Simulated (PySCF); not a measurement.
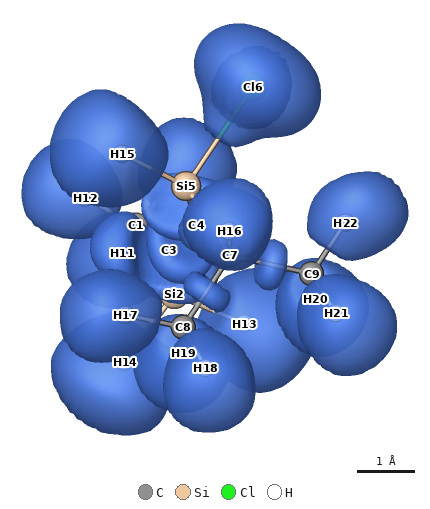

Figure 1: C6H13ClSi2 (charge −1, doublet). Isosurface of the ELF at 0.8 (blue), seen at an oblique angle. Core shells and regions of very low density are left out.

Geometry: GFN2-xTB.

Computed with DFT single point, gas phase, functional PBE0 in PySCF.

The calculation's input:

```
{"job": {"kind": "sp", "xc": "PBE0", "basis": "ma-def2-SVP", "d3": "d3bj", "grid": 2}, "charge": -1, "multiplicity": 2}
C      4.529874     0.204716    -0.193259
Si     3.015514    -0.907730     0.146826
C      1.519204     0.032604    -0.240012
C      0.414307     0.567081     0.043728
Si    -1.094367     1.433643    -0.436165
Cl    -1.207517     3.144582     0.815030
C     -2.584968     0.305972     0.005093
C     -2.551147    -0.931465    -0.880259
C     -2.589567    -0.099239     1.472939
H      4.673404     0.933024     0.600997
H      5.442788    -0.383363    -0.267402
H      4.416485     0.754657    -1.123191
H      3.357756    -1.538135     1.467059
H      3.081233    -2.071260    -0.785229
H     -1.574759     2.123522    -1.678492
H     -3.524475     0.837782    -0.197644
H     -2.577376    -0.650122    -1.932145
H     -3.396887    -1.595088    -0.680442
H     -1.630609    -1.485449    -0.706244
H     -1.676502    -0.641059     1.714332
H     -3.443815    -0.741077     1.708708
H     -2.640216     0.783944     2.107647
```

Run with:

```sh
OMP_NUM_THREADS=1 python redox_run.py task.json out
```

**What do the ELF domains correspond to?**

At this value the surface marks out three regions between bonded C–C atoms (shared pairs), four regions between bonded C–Si atoms (shared pairs), 13 regions around hydrogen nuclei and one region on Cl in which the atom's valence shell and bonds are merged. Profiles from the grid: C–C (1.26 Å): the ELF peaks at about 0.90 between the atoms: a short, multiple covalent bond. C–Si (1.80 Å): the ELF peaks at about 0.95 between the atoms (localised, covalent bonding).

Cost: the PySCF run behind this (22 atoms in its input) needed 67 s (wall time) on one thread of Arm Neoverse V2, with a peak memory of 0.83 GiB. The host was shared, so the time is rough.
